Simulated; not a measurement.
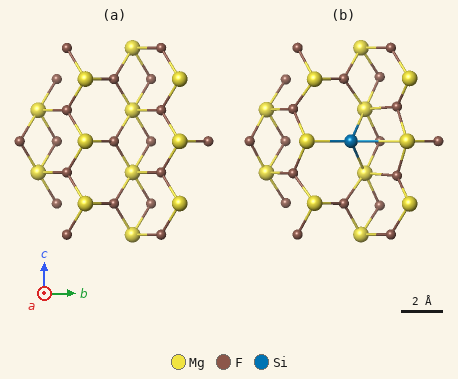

Left: perfect MgF2. Right: the same region with one point defect, after relaxing the atoms in a supercell of 72 sites. Style: ball-and-stick. Shown: the atoms within 5.4 Å of one point, in a slice 4.2 Å thick across the line of sight, along the a axis.

Level of theory: DFT, PBEsol, PAW, plane waves. (plane-wave cutoff 420 eV; k-point mesh 1 × 1 × 1; mesh shifted by (0.25, 0.25, 0.25); collinear spin) Fermi-Dirac smearing of 0.01 eV. A uniform background neutralises the charged cell. The axes drawn are those of the host's conventional cell.

### What kind of defect was made?

A fluorine atom is replaced by silicon.

The charge state of the cell is −1.

### How does the lattice respond?

In the host the F atom has 3 Mg at 1.99 to 2.00 Å; the Si atom ends with 3 Mg at 2.34 to 2.49 Å, 1 F at 2.75 Å. Of the host's atoms, a fluorine atom moves furthest from its site, by 0.56 Å. The Si atom itself moves 0.83 Å from where it was put. The cell's net moment is 2.00 μB.

Limits of the set-up: the cell is charged, on a uniform background, and energies carry no finite-size correction.

Time and hardware: the PBEsol relaxation behind this (72 atoms in its input) needed 8.2 s on one NVIDIA GB200 GPU, with 8 threads of Arm Neoverse V2. The command was `dft run in.yaml --threads 8 --pin off --max-ram 118750MiB --runs-dir r --events-out ev --progress --plain --backend cuda --devices 0, --max-vram 170GiB`. The machine was shared, and the program was a development build.
